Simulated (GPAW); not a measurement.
# YPb₃: crystal density minus free atoms

YPb₃, cubic, space group Pm3̄m (No. 221); a = 4.899 Å. Plotted is the PBE density from GPAW (a 450 eV cutoff and 5 × 5 × 5 k-points) minus the superposed densities of free spherical atoms, in a plane that holds the shortest Pb–Pb distance. The geometry is the one relaxed with PBE. Green marks more electrons than in the free atoms, pink fewer; grey discs hide the 0.65 Å about each nucleus in or near the plane.

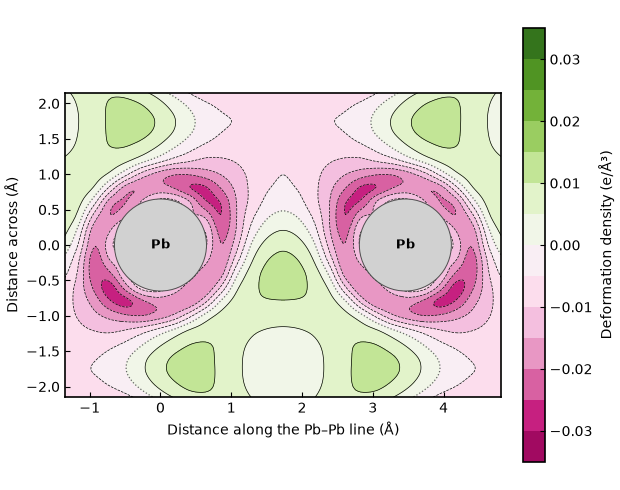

The two atoms are 3.46 Å apart, and the deformation density between them is highest about halfway, at 0.010 e/Å³. There is no strong ridge between the nuclei, as is usual for metals, whose bonding electrons are spread over the whole crystal. Counted over the region closer to an atom than to any other, the charges are Pb −0.06 e and Y +0.17 e (positive where electrons were lost). In the whole cell, more than half an ångström from the nuclei, the deformation density runs from −0.060 to 0.035 e/Å³. The structure is taken as given: this run doesn't tell whether it is the form that the compound takes at room conditions.

Values given without a source come from calculations.

Measured cost: 15 s on 4 MPI ranks of Arm Neoverse N1, shared host (GPAW, SCF and density, PBE, YPb3, 4 atoms, k-mesh 5×5×5, cutoff 450 eV).
